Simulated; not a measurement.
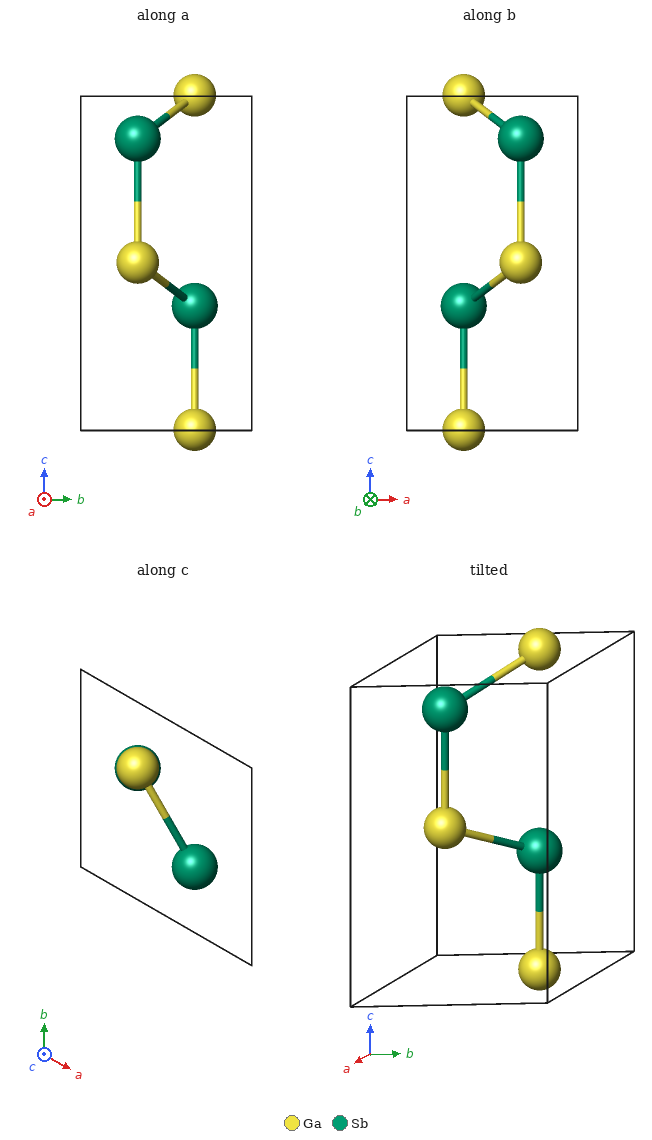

Drawn in the ball-and-stick manner and seen along the a axis, along the b axis, along the c axis and slightly off an axis. The wireframe shows the conventional unit cell.

Lattice parameters: a = 4.2372 Å, b = 4.2372 Å, c = 7.1722 Å, α = 90.000°, β = 90.000°, γ = 120.000°.

### Give the structure in the form of a CIF with its space group and independent sites, with free fractional coordinates to two decimals.

```cif
data_structure
_symmetry_space_group_name_H-M 'P 63 m c'
_symmetry_Int_Tables_number 186
_cell_length_a 4.2372
_cell_length_b 4.2372
_cell_length_c 7.1722
_cell_angle_alpha 90.000
_cell_angle_beta 90.000
_cell_angle_gamma 120.000
_cell_volume 111.52
loop_
_atom_site_label
_atom_site_type_symbol
_atom_site_symmetry_multiplicity
_atom_site_Wyckoff_symbol
_atom_site_fract_x
_atom_site_fract_y
_atom_site_fract_z
_atom_site_occupancy
Ga1 Ga 2 b 0.3333 0.6667 0.00 1
Sb1 Sb 2 b 0.3333 0.6667 0.37 1
```

Starting structure: a structure type filled with these elements by a generator (whether the compound takes this form wasn't checked). The cell was then strained or its atoms displaced on purpose. The program was used for an electronic-structure calculation on it.

The run behind this (4 atoms in its input) took 23 s (wall time) on one NVIDIA H100 GPU, with 2 threads of AMD EPYC 7R13 (Zen 3). The host was shared, so the time is rough. The program was a development build.
